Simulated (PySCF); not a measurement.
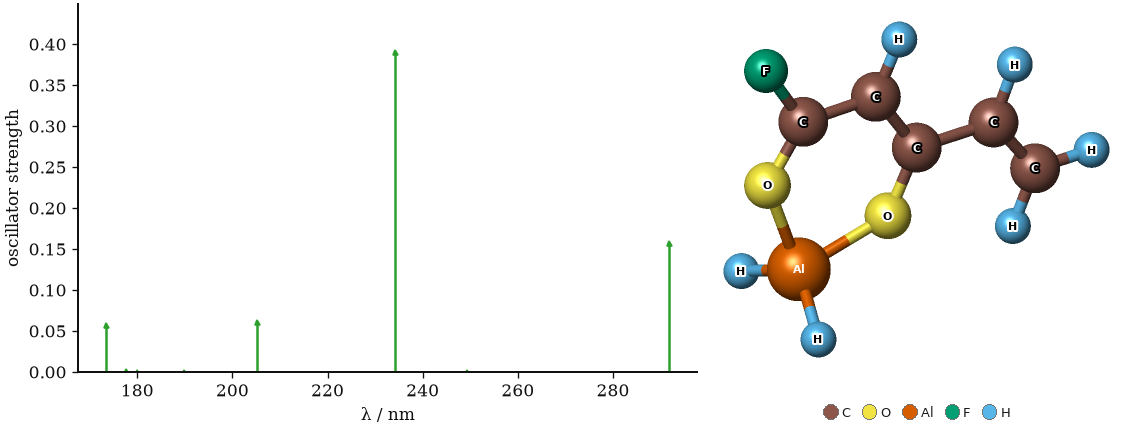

Computed absorption of C₅H₆AlFO₂, SMILES C=CC1=[O+][AlH2-][O]C(F)=C1, singlet. Vertical TDDFT excitations, ωB97X-D/def2-SVPD, PySCF, at a GFN2-xTB geometry (no frequency check), gas phase. The lowest 8 singlet states are shown.

**Does any vertical transition fall in the visible?**

No singlet lies below 3.1 eV (beyond 400 nm), so at this level no vertical transition falls in the visible.

**Which of the computed transitions is the brightest, and what character does the calculation give it?**

S3 at 5.30 eV (234 nm), f = 0.390, mainly HOMO−1 → LUMO (97 %).

Caveats: the tight-binding geometry is rougher than a DFT one and adds to the error; one conformer of a flexible molecule; core orbitals are frozen in the response.

Time and hardware: the TDDFT wB97X-D/def2-SVPD run behind this (15 atoms in its input) needed 2.2 min on one thread of Intel Xeon at 2.5 GHz, with a peak memory of 1.1 GiB. The host was shared with other jobs.
